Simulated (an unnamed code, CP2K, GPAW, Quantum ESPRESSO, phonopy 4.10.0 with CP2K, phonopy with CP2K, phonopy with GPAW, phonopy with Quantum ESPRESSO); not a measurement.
Consider BiB, space group F-43m.

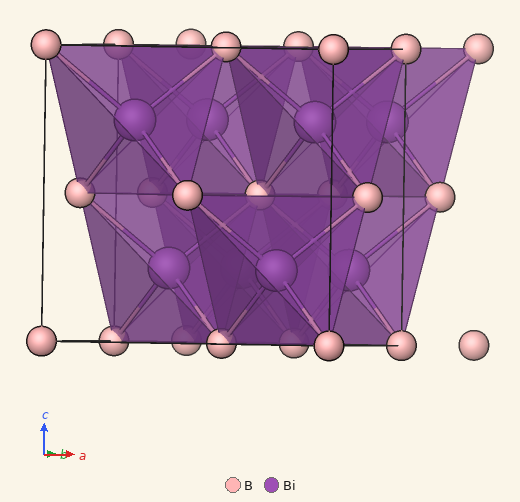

The structure (boron pink, bismuth purple). Bonds to atoms that aren't drawn are left out. 1×2×1 conventional cells are drawn. Some periodic images of atoms are drawn too.

```xyz
2
Lattice="0.0000 2.7000 2.7000 2.7000 0.0000 2.7000 2.7000 2.7000 0.0000" Properties=species:S:1:pos:R:3 pbc="T T T"
B     0.0000    0.0000    0.0000
Bi    1.3500    1.3500    1.3500
```

Computed with phonopy 4.10.0 with CP2K 2026.2: DFT LDA, Gaussian and plane waves, DZVP-MOLOPT-SR-GTH basis, GTH pseudopotentials. Settings: DZVP-MOLOPT-SR-GTH basis, cutoff 400 Ry, smearing width 0.025852 eV, 12×12×12 k-mesh, own relaxed cell on, 1×1×1 supercell, displacement 0.01 Å, n displaced cells 2.

No LO-TO term; unit eigenvectors of the mass-weighted matrix.

Question: What does the calculation give for the vibrational modes at Γ?

2 atoms give 6 modes, of which three are translations at zero and 3 are optical. In the optical mode the centre of mass rests, so B takes the share M(Bi)/(M(B) + M(Bi)) = 95 % of the kinetic energy. The highest mode in this list at Γ lies at 554.8 cm⁻¹.

Modes at Γ, with each element's share of the kinetic energy:

```csv
mode,frequency (cm⁻¹),symmetry,B %,Bi %
1,0.0,T2,5,95
2,0.0,T2,5,95
3,0.0,T2,5,95
4,554.8,T2,95,5
5,554.8,T2,95,5
6,554.8,T2,95,5
```

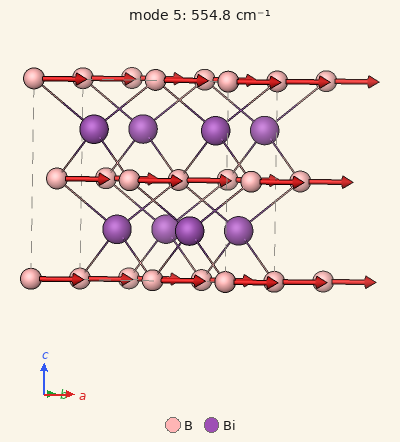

Displacement patterns of mode 5 at Γ; arrows are exaggerated.

Run time: 2 min on 2 threads of Arm Neoverse V1, shared host (CP2K, forces on displaced supercells, LDA, BiB, 2 atoms, k-mesh 12×12×12, basis DZVP-MOLOPT-SR-GTH, supercell 1×1×1).

[Host names and launcher messages were left out of these logs when they were recorded.]

[Logs are printed without paths, hosts, clocks, repeated set-up lines and the standing remarks that a program may print on its own settings, such as how far it seeks lower states.]

[Hosts, paths, dates, database ids (printed as entryN), source tags and the programs' standing remarks are cut or masked in the printed files.]

[This study's Quantum ESPRESSO runs used version 7.5.]
